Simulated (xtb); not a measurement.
Geometry relaxation of C₂H₇SSi (part 1 of 3)

The run: geometry relaxation of C₂H₇SSi, multiplicity 2, SMILES C[SiH](C)[S]. Method and program: GFN2-xTB (xtb 6.7.1).

The geometry: force field.

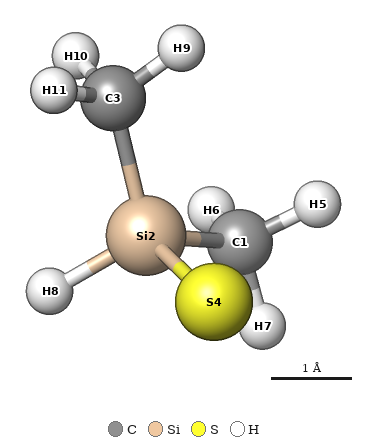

Fig. 1: The structure as given in the input (ball-and-stick view, seen at a tilt; atoms are numbered from 1 in the order of the input).

### Input (mol.sdf)
```

     RDKit          3D

 11 10  0  0  0  0  0  0  0  0999 V2000
   -0.9056    1.1957   -0.1614 C   0  0  0  0  0  0  0  0  0  0  0  0
   -0.4273   -0.5352   -0.1408 Si  0  0  0  0  0  4  0  0  0  0  0  0
    1.2907   -0.7179    0.4282 C   0  0  0  0  0  0  0  0  0  0  0  0
   -0.5172   -1.3343   -2.1116 S   0  0  0  0  0  1  0  0  0  0  0  0
   -0.3173    1.8310   -0.8529 H   0  0  0  0  0  0  0  0  0  0  0  0
   -0.8947    1.6979    0.8253 H   0  0  0  0  0  0  0  0  0  0  0  0
   -1.9615    1.3461   -0.5128 H   0  0  0  0  0  0  0  0  0  0  0  0
   -1.2889   -1.2858    0.7445 H   0  0  0  0  0  0  0  0  0  0  0  0
    2.0266   -0.1603   -0.1604 H   0  0  0  0  0  0  0  0  0  0  0  0
    1.4406   -0.3244    1.4804 H   0  0  0  0  0  0  0  0  0  0  0  0
    1.6200   -1.7698    0.4819 H   0  0  0  0  0  0  0  0  0  0  0  0
  2  1  1  0
  3  2  1  0
  4  2  1  0
  5  1  1  0
  6  1  1  0
  7  1  1  0
  8  2  1  0
  9  3  1  0
 10  3  1  0
 11  3  1  0
M  RAD  1   4   2
M  END
$$$$
```

### File input.inp
```
$chrg 0
$spin 1
$end
```

Hardware: 1 thread of Arm Neoverse V1, 24 GiB of memory available, shared host.

Launched with:
```bash
xtb mol.sdf --input input.inp -o --json --gfn 2 --parallel 1 | tee out.txt
```

### What the program printed
```
* xtb version 6.7.1
   ID    Z sym.   atoms
    1    6 C      1, 3
    2   14 Si     2
    3   16 S      4
    4    1 H      5-11

           -------------------------------------------------
          |                Calculation Setup                |
           -------------------------------------------------

          program call               : xtb mol.sdf --input input.inp -o --json --gfn 2 --parallel 1
          coordinate file            : mol.sdf
          omp threads                :                     1

           -------------------------------------------------
          |                 G F N 2 - x T B                 |
           -------------------------------------------------

      * Hamiltonian:
        H0-scaling (s, p, d)           1.850000    2.230000    2.230000
        zeta-weighting                 0.500000
      * Dispersion:
        s8                             2.700000
        a1                             0.520000
        a2                             5.000000
        s9                             5.000000
      * Repulsion:
        kExp                           1.500000    1.000000
        rExp                           1.000000
      * Coulomb:
        alpha                          2.000000
        third order                    shell-resolved
        anisotropic                    true
        a3                             3.000000
        a5                             4.000000
        cn-shift                       1.200000
        cn-exp                         4.000000
        max-rad                        5.000000

          ...................................................
          :                      SETUP                      :
          :.................................................:
          :  # basis functions                  35          :
          :  # atomic orbitals                  33          :
          :  # shells                           17          :
          :  # electrons                        25          :
          :  max. iterations                   250          :
          :  Hamiltonian                  GFN2-xTB          :
          :  restarted?                      false          :
          :  GBSA solvation                  false          :
          :  PC potential                    false          :
          :  electronic temp.          300.0000000     K    :
          :  accuracy                    1.0000000          :
          :  -> integral cutoff          0.2500000E+02      :
          :  -> integral neglect         0.1000000E-07      :
          :  -> SCF convergence          0.1000000E-05 Eh   :
          :  -> wf. convergence          0.1000000E-03 e    :
          :  Broyden damping             0.4000000          :
          :  net charge                          0          :
          :  unpaired electrons                  1          :
          ...................................................

 iter      E             dE          RMSdq      gap      omega  full diag
   1    -12.8403967 -0.128404E+02  0.514E+00    6.61       0.0  T
   2    -12.9149972 -0.746005E-01  0.330E+00    4.99       1.0  T
   3    -12.9348690 -0.198718E-01  0.338E+00    5.70       1.0  T
   4    -12.9376064 -0.273735E-02  0.143E+00    5.96       1.0  T
   5    -12.9408745 -0.326814E-02  0.790E-01    5.73       1.0  T
   6    -12.9410287 -0.154212E-03  0.599E-01    5.80       1.0  T
   7    -12.9411657 -0.137002E-03  0.480E-01    5.78       1.0  T
   8    -12.9414883 -0.322616E-03  0.136E-01    5.76       1.0  T
   9    -12.9414899 -0.154198E-05  0.124E-01    5.75       1.0  T
  10    -12.9415036 -0.137203E-04  0.377E-02    5.76       1.0  T
  11    -12.9415037 -0.527474E-07  0.302E-02    5.76       1.0  T
  12    -12.9415039 -0.213658E-06  0.861E-03    5.75       3.5  T
  13    -12.9415042 -0.288896E-06  0.855E-03    5.76       3.5  T
  14    -12.9415042 -0.526711E-07  0.106E-03    5.76      28.4  T
  15    -12.9415042  0.268763E-10  0.848E-04    5.76      35.6  T
  16    -12.9415042 -0.507274E-09  0.152E-04    5.76     198.5  T

   *** convergence criteria satisfied after 16 iterations ***

         #    Occupation            Energy/Eh            Energy/eV
      -------------------------------------------------------------
         1        2.0000           -0.7603636             -20.6905
       ...           ...                  ...                  ...
         7        2.0000           -0.4759962             -12.9525
         8        2.0000           -0.4742369             -12.9046
         9        2.0000           -0.4365656             -11.8796
        10        2.0000           -0.4291964             -11.6790
        11        2.0000           -0.4141294             -11.2690
        12        1.5393           -0.3856808             -10.4949
        13        1.4607           -0.3853816             -10.4868 (HOMO)
        14                         -0.1738464              -4.7306 (LUMO)
        15                         -0.1545996              -4.2069
        16                         -0.1450474              -3.9469
        17                         -0.0561007              -1.5266
        18                         -0.0454713              -1.2373
       ...                                ...                  ...
        33                          0.7677950              20.8928
      -------------------------------------------------------------
                  HL-Gap            0.2115352 Eh            5.7562 eV
             Fermi-level           -0.3325726 Eh           -9.0498 eV

 SCC (total)                   0 d,  0 h,  0 min,  0.007 sec
 SCC setup                      ...        0 min,  0.000 sec (  1.074%)
 Dispersion                     ...        0 min,  0.000 sec (  0.692%)
 classical contributions        ...        0 min,  0.000 sec (  0.131%)
 integral evaluation            ...        0 min,  0.001 sec ( 11.477%)
 iterations                     ...        0 min,  0.004 sec ( 64.594%)
 molecular gradient             ...        0 min,  0.001 sec ( 20.677%)
 printout                       ...        0 min,  0.000 sec (  1.171%)

         :::::::::::::::::::::::::::::::::::::::::::::::::::::
         ::                     SUMMARY                     ::
         :::::::::::::::::::::::::::::::::::::::::::::::::::::
         :: total energy             -12.789193745565 Eh    ::
         :: gradient norm              0.115309288943 Eh/a0 ::
         :: HOMO-LUMO gap              5.756165071117 eV    ::
         ::.................................................::
         :: SCC energy               -12.941493674012 Eh    ::
         :: -> isotropic ES            0.021410589840 Eh    ::
         :: -> anisotropic ES          0.002384967479 Eh    ::
         :: -> anisotropic XC          0.005377639586 Eh    ::
         :: -> dispersion             -0.006632238135 Eh    ::
         :: repulsion energy           0.152299928448 Eh    ::
         :: add. restraining           0.000000000000 Eh    ::
         :: total charge               0.000000000000 e     ::
         :::::::::::::::::::::::::::::::::::::::::::::::::::::

      -----------------------------------------------------------
     |                   =====================                   |
     |                        A N C O P T                        |
     |                   =====================                   |
     |               Approximate Normal Coordinate               |
     |                Rational Function Optimizer                |
      -----------------------------------------------------------

          ...................................................
          :                      SETUP                      :
          :.................................................:
          :   optimization level            normal          :
          :   max. optcycles                   200          :
          :   ANC micro-cycles                  20          :
          :   degrees of freedom                27          :
          :.................................................:
          :   RF solver                   davidson          :
          :   write xtbopt.log                true          :
          :   linear?                        false          :
          :   energy convergence         0.5000000E-05 Eh   :
          :   grad. convergence          0.1000000E-02 Eh/α :
          :   maximum RF displ.          1.0000000          :
          :   Hlow (freq-cutoff)         0.1000000E-01      :
          :   Hmax (freq-cutoff)         5.0000000          :
          :   S6 in model hess.         20.0000000          :
          ...................................................

generating ANC from exact Hessian ...
Using Lindh-Hessian (1995)
 Shifting diagonal of input Hessian by    5.3715102619701733E-003
 Lowest  eigenvalues of input Hessian
    0.000000    0.000000    0.000000    0.000000    0.000000    0.000000
    0.010000    0.010430    0.010771    0.011736    0.014370    0.023025
    0.026678    0.049225    0.051957    0.054276    0.067353    0.093692
 Highest eigenvalues
    0.930953    0.947991    1.013259    1.028645    1.077196    1.206006

........................................................................
.............................. CYCLE    1 ..............................
........................................................................

 iter      E             dE          RMSdq      gap      omega  full diag
   1    -12.9415042 -0.129415E+02  0.552E-05    5.76       0.0  T
   2    -12.9415042  0.123848E-10  0.138E-04    5.76     218.3  T
   3    -12.9415042 -0.143761E-10  0.143E-05    5.76    2112.3  T
     SCC iter.                  ...        0 min,  0.001 sec
     gradient                   ...        0 min,  0.001 sec
 * total energy  :   -12.7891937 Eh     change       -0.3612932E-10 Eh
   gradient norm :     0.1153093 Eh/α   predicted     0.0000000E+00 (-100.00%)
   displ. norm   :     0.2360783 α      lambda       -0.1563333E-01
   maximum displ.:     0.1229846 α      in ANC's #6, #9, #5, ...

........................................................................
.............................. CYCLE    2 ..............................
........................................................................

 iter      E             dE          RMSdq      gap      omega  full diag
   1    -12.9459254 -0.129459E+02  0.573E-01    5.62       0.0  T
   2    -12.9456787  0.246686E-03  0.870E-01    5.66       1.0  T
   3    -12.9460252 -0.346490E-03  0.359E-01    5.66       1.0  T
   4    -12.9459649  0.602971E-04  0.156E-01    5.61       1.0  T
   5    -12.9460541 -0.891389E-04  0.860E-02    5.65       1.0  T
   6    -12.9460454  0.872680E-05  0.117E-01    5.66       1.0  T
   7    -12.9460576 -0.122537E-04  0.221E-02    5.65       1.4  T
   8    -12.9460576 -0.135636E-07  0.932E-03    5.65       3.2  T
   9    -12.9460577 -0.725311E-07  0.406E-03    5.65       7.4  T
  10    -12.9460577 -0.102433E-07  0.163E-03    5.65      18.5  T
  11    -12.9460577 -0.253775E-08  0.500E-04    5.65      60.3  T
  12    -12.9460577 -0.157476E-09  0.147E-04    5.65     205.1  T
     SCC iter.                  ...        0 min,  0.003 sec
     gradient                   ...        0 min,  0.001 sec
 * total energy  :   -12.7993886 Eh     change       -0.1019482E-01 Eh
   gradient norm :     0.0407727 Eh/α   predicted    -0.8252309E-02 ( -19.05%)
   displ. norm   :     0.1064127 α      lambda       -0.2703665E-02
   maximum displ.:     0.0716517 α      in ANC's #6, #26, #25, ...

........................................................................
.............................. CYCLE    3 ..............................
........................................................................

 iter      E             dE          RMSdq      gap      omega  full diag
   1    -12.9490977 -0.129491E+02  0.237E-01    5.62       0.0  T
   2    -12.9490522  0.455623E-04  0.387E-01    5.64       1.0  T
   3    -12.9491217 -0.694962E-04  0.135E-01    5.64       1.0  T
   4    -12.9491090  0.126597E-04  0.611E-02    5.62       1.0  T
   5    -12.9491267 -0.177303E-04  0.221E-02    5.63       1.4  T
   6    -12.9491258  0.952087E-06  0.367E-02    5.63       1.0  T
   7    -12.9491269 -0.107069E-05  0.775E-03    5.63       3.9  T
   8    -12.9491269  0.705057E-08  0.376E-03    5.63       8.0  T
   9    -12.9491269 -0.203534E-07  0.154E-03    5.63      19.6  T
  10    -12.9491269 -0.843684E-09  0.657E-04    5.63      45.9  T
  11    -12.9491269 -0.280831E-09  0.193E-04    5.63     156.5  T
     SCC iter.                  ...        0 min,  0.003 sec
     gradient                   ...        0 min,  0.001 sec
 * total energy  :   -12.8009169 Eh     change       -0.1528361E-02 Eh
   gradient norm :     0.0081477 Eh/α   predicted    -0.1367139E-02 ( -10.55%)
   displ. norm   :     0.0242720 α      lambda       -0.1371355E-03
   maximum displ.:     0.0102257 α      in ANC's #18, #26, #9, ...

........................................................................
.............................. CYCLE    4 ..............................
........................................................................

 iter      E             dE          RMSdq      gap      omega  full diag
   1    -12.9481023 -0.129481E+02  0.665E-02    5.62       0.0  T
   2    -12.9480944  0.787727E-05  0.114E-01    5.63       1.0  T
   3    -12.9481053 -0.109266E-04  0.337E-02    5.62       1.0  T
   4    -12.9481042  0.110540E-05  0.191E-02    5.62       1.6  T
   5    -12.9481058 -0.158667E-05  0.979E-03    5.62       3.1  T
   6    -12.9481058 -0.144205E-07  0.918E-03    5.62       3.3  T
   7    -12.9481059 -0.559907E-07  0.267E-03    5.62      11.3  T
   8    -12.9481059 -0.489550E-08  0.100E-03    5.62      30.1  T
   9    -12.9481059 -0.506352E-09  0.260E-04    5.62     116.0  T
  10    -12.9481059 -0.518163E-11  0.168E-04    5.62     179.7  T
     SCC iter.                  ...        0 min,  0.003 sec
     gradient                   ...        0 min,  0.001 sec
 * total energy  :   -12.8009971 Eh     change       -0.8014349E-04 Eh
   gradient norm :     0.0023718 Eh/α   predicted    -0.6860771E-04 ( -14.39%)
   displ. norm   :     0.0152671 α      lambda       -0.1502259E-04
   maximum displ.:     0.0078587 α      in ANC's #2, #6, #4, ...

........................................................................
.............................. CYCLE    5 ..............................
........................................................................

 iter      E             dE          RMSdq      gap      omega  full diag
   1    -12.9478118 -0.129478E+02  0.234E-02    5.63       0.0  T
   2    -12.9478116  0.258287E-06  0.300E-02    5.63       1.0  T
   3    -12.9478120 -0.433770E-06  0.158E-02    5.63       1.9  T
   4    -12.9478119  0.840175E-07  0.658E-03    5.63       4.6  T
   5    -12.9478121 -0.160782E-06  0.341E-03    5.63       8.8  T
   6    -12.9478121  0.410494E-08  0.407E-03    5.63       7.4  T
   7    -12.9478121 -0.117894E-07  0.777E-04    5.63      38.8  T
   8    -12.9478121 -0.234774E-09  0.579E-04    5.63      52.1  T
     SCC iter.                  ...        0 min,  0.002 sec
     gradient                   ...        0 min,  0.001 sec
 * total energy  :   -12.8010049 Eh     change       -0.7848788E-05 Eh
   gradient norm :     0.0005663 Eh/α   predicted    -0.7514118E-05 (  -4.26%)
   displ. norm   :     0.0141653 α      lambda       -0.1632106E-05
   maximum displ.:     0.0083496 α      in ANC's #5, #4, #2, ...

........................................................................
.............................. CYCLE    6 ..............................
........................................................................
```

The xtb run behind this (11 atoms in its input) took 0.06 s (wall time) on one thread of Arm Neoverse V1. The machine was shared with other jobs, which can slow a run.
